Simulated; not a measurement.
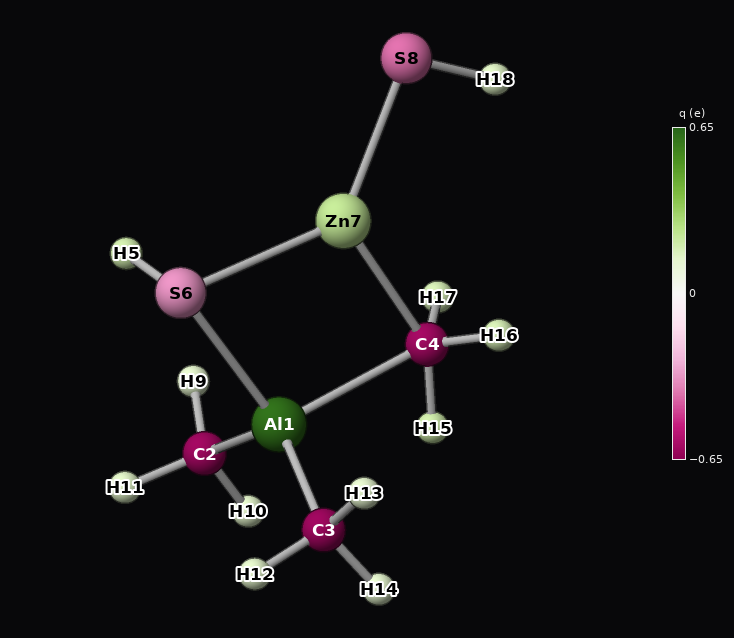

Atoms are coloured by their Mulliken charges. The geometry was computed by an optimisation with PBE0-D4/def2-TZVP. Properties computed with RKS PBE0-D4/def2-TZVP.

### Which atom carries the highest charge (most positive or least negative)?

Al1 (0.61 e).

### And the lowest?

C2, C3 (−0.61 e).

List the Mulliken charges.

```
atom  value (e)
 Al1       0.61
  C2      −0.61
  C3      −0.61
  C4      −0.60
  H5       0.19
  S6      −0.33
 Zn7       0.23
  S8      −0.40
  H9       0.13
 H10       0.14
 H11       0.14
 H12       0.14
 H13       0.13
 H14       0.13
 H15       0.20
 H16       0.18
 H17       0.17
 H18       0.15
```

Mulliken values depend strongly on the basis set and can even reverse the polarity of a bond.

Run time: the PBE0-D4/def2-TZVP vibrational analysis behind this (18 atoms in its input) took 2.6 min on one NVIDIA H100 GPU, with 4 threads of AMD EPYC 7R13. The host and GPU were shared with other jobs. The program was a development build.
